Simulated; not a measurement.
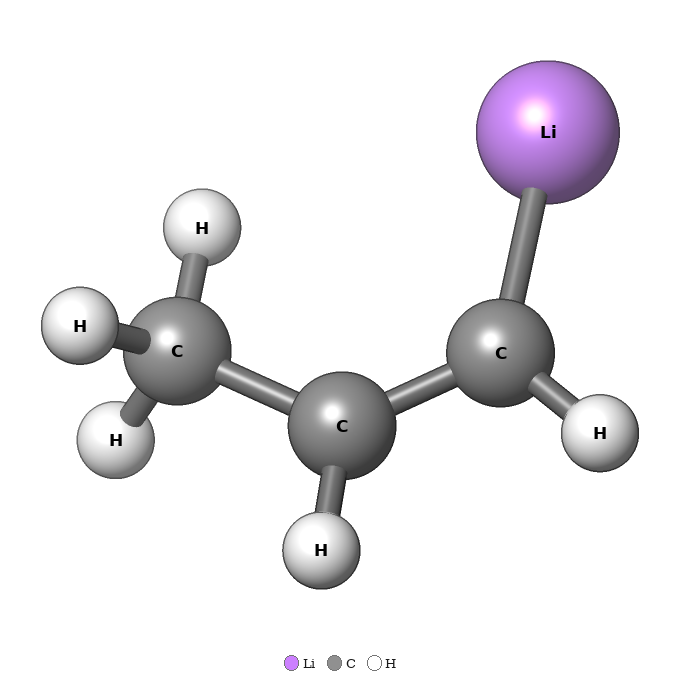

Computed geometry: PBE0-D4/def2-TZVP optimisation. No frequency run is at hand to confirm it as a minimum. Properties computed with RKS PBE0-D4/def2-TZVPP.

> What is the HOMO–LUMO gap?

4.34 eV.

> What is the HOMO energy (Kohn–Sham orbital)?

−5.37 eV.

> Give the dispersion correction at this level.

−11.2 kJ/mol.

The PBE0-D4/def2-TZVPP run behind this (9 atoms in its input) took 2.5 s (wall time) on 2 threads of Intel Xeon Platinum 8259CL. The host was shared with other jobs. The program was a development build.
